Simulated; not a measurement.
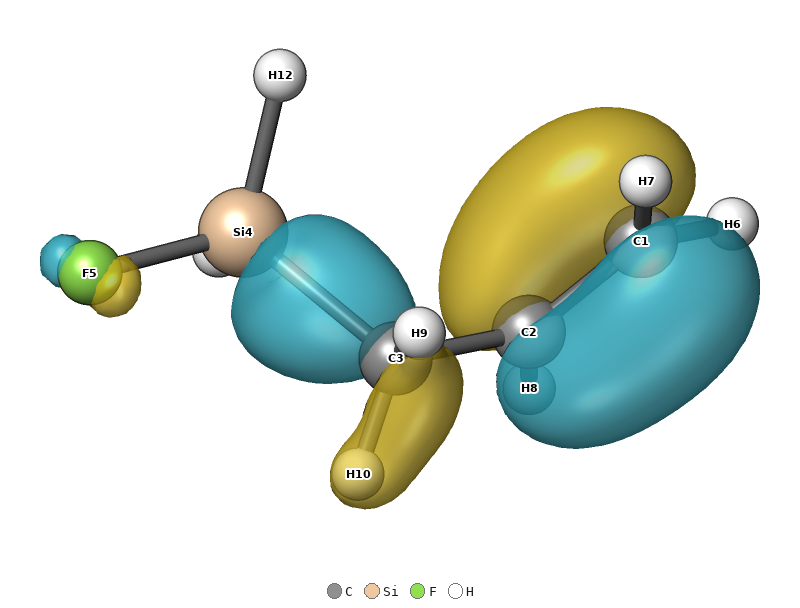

The picture shows: C$_{3}$H$_{7}$FSi (SMILES C=CC[SiH2]F). One frontier orbital at ±0.15 Å⁻³ᐟ² (yellow and cyan are the two phases), seen across its widest extent.

Geometry: PBE0-D4/def2-TZVP.

The calculation used RKS PBE0-D4/def2-TZVPP.

```yaml
atoms:
  - { symbol: C, position_ang: [0.1417, 1.8697, 0.6412] }
  - { symbol: C, position_ang: [0.3748, 0.9945, -0.3298] }
  - { symbol: C, position_ang: [0.7807, -0.4271, -0.1284] }
  - { symbol: Si, position_ang: [-0.7626, -1.4811, -0.1967] }
  - { symbol: F, position_ang: [-0.3718, -3.0370, -0.2037] }
  - { symbol: H, position_ang: [-0.1873, 2.8785, 0.4231] }
  - { symbol: H, position_ang: [0.2804, 1.6106, 1.6864] }
  - { symbol: H, position_ang: [0.2153, 1.3040, -1.3605] }
  - { symbol: H, position_ang: [1.2606, -0.5718, 0.8437] }
  - { symbol: H, position_ang: [1.4784, -0.7599, -0.9025] }
  - { symbol: H, position_ang: [-1.5293, -1.2051, -1.4371] }
  - { symbol: H, position_ang: [-1.6039, -1.2305, 0.9983] }
```

### Which orbital is it: HOMO or LUMO?

The HOMO, at −7.41 eV. By Hirshfeld shares it lies mainly on C1 (about 40 %), C2 (about 25 %), C3 (about 10 %) and Si4 (about 10 %); π-bonding across C1–C2.

The PBE0-D4/def2-TZVPP single point behind this (12 atoms in its input) took 4.6 s of wall time on 2 threads of AMD EPYC 7R13. Command: `dft run in.yaml --threads 2 --pin off --events-out ev --progress --plain --max-ram 22528MiB --backend cpu`. The host was shared with other jobs. The program was a development build.
